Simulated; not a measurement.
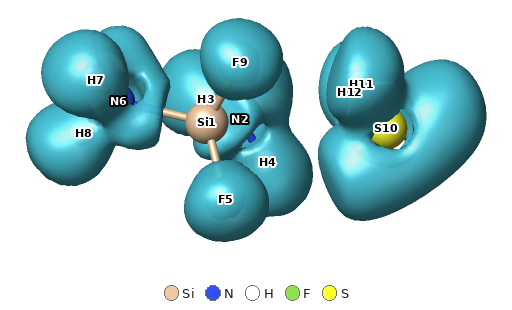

*F$_{2}$H$_{4}$N$_{2}$Si···H$_{2}$S. Isosurface of the electron localisation function at 0.75 (cyan), seen from one side. Core shells and regions of very low density are left out.*

Not at a stationary point (largest force 1.3 eV/Å).

All numbers below come from RKS PBE-D4/def2-SVP.

```yaml
atoms:
  - { symbol: Si, position_ang: [-0.0323, 0.1556, 0.1640] }
  - { symbol: N, position_ang: [0.0113, 0.1940, 1.9398] }
  - { symbol: H, position_ang: [-0.6758, 0.8011, 2.3936] }
  - { symbol: H, position_ang: [0.9273, 0.2438, 2.3910] }
  - { symbol: F, position_ang: [1.4805, 0.2692, -0.4233] }
  - { symbol: N, position_ang: [-1.1160, 1.3792, -0.3604] }
  - { symbol: H, position_ang: [-1.5752, 1.2771, -1.2686] }
  - { symbol: H, position_ang: [-0.9179, 2.3616, -0.1598] }
  - { symbol: F, position_ang: [-0.6791, -1.2031, -0.4658] }
  - { symbol: S, position_ang: [1.5333, -2.6217, 1.2679] }
  - { symbol: H, position_ang: [0.6747, -2.9200, 0.2600] }
  - { symbol: H, position_ang: [0.5182, -2.0089, 1.9835] }
```

Identify the bonds, lone pairs and shells in this picture.

The surface consists of two regions wrapped around F (its lone pairs, merged into a ring or cap), two joined regions spread over several atoms (H, N), in which their bonds and any lone pairs are merged and one joined region spread over several atoms (H, S), in which their bonds and any lone pairs are merged.

Values along some short contacts:
N2···H12 (2.26 Å): the ELF dips to about 0.10 between them. Si–F (1.63 Å): the ELF peaks at about 0.85 in the valence shell of F, 0.7 Å from its nucleus, and is about 0.40 at the midpoint.

Cost: the PBE-D4/def2-SVP relaxation behind this (12 atoms in its input) took 12 s of wall time on 4 threads of Intel Xeon 6975P-C (Granite Rapids), with a peak memory of 0.2 GiB. Command: `dft run input.yaml --threads 4 --pin off --max-ram 5120MiB --backend cpu --events-out ev --progress --plain --runs-dir out`. The host was shared with other jobs. The program was a development build.
